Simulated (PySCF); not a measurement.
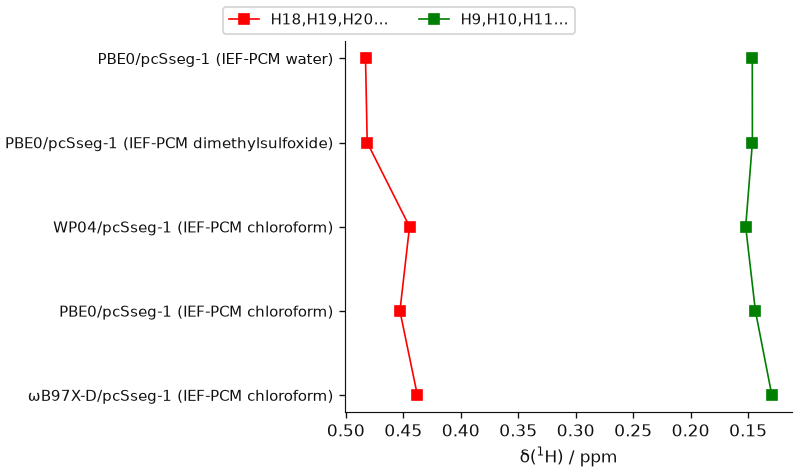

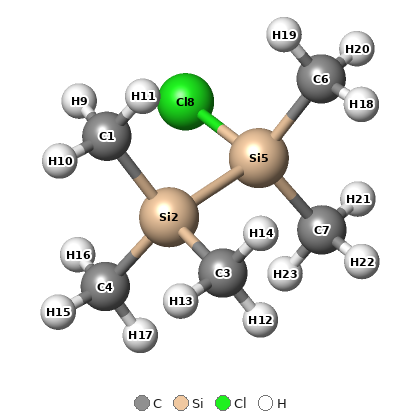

GIAO ¹H shifts of C₅H₁₅ClSi₂, SMILES C[Si](C)(C)[Si](C)(C)Cl at several levels, one geometry, PySCF 2.14.0, at a PBE0-D3(BJ)/def2-SVP geometry (no frequency check); values of one conformer, averaged over nuclei that symmetry or rotation about single bonds exchange, these motions taken as fast; each against TMS at the same level.

### Which of the plotted signals depends most on the level, and by how much?

That of H18, H19, H20, H21, H22 and H23: from 0.44 ppm (ωB97X-D/pcSseg-1 (IEF-PCM chloroform)) to 0.48 ppm (PBE0/pcSseg-1 (IEF-PCM water)), a spread of 0.05 ppm. The steadiest, H9, H10, H11, H12, H13, H14, H15, H16 and H17, moves by 0.02 ppm.

### Do all levels give the signals in the same order?

Yes, the order of the signals is the same at every level.

Cost: 5 timed runs behind this (inputs of 23 atoms) took 74 s to 1.7 min of wall time each (median 75 s), on one thread of Arm Neoverse N1. The hosts were shared with other jobs.
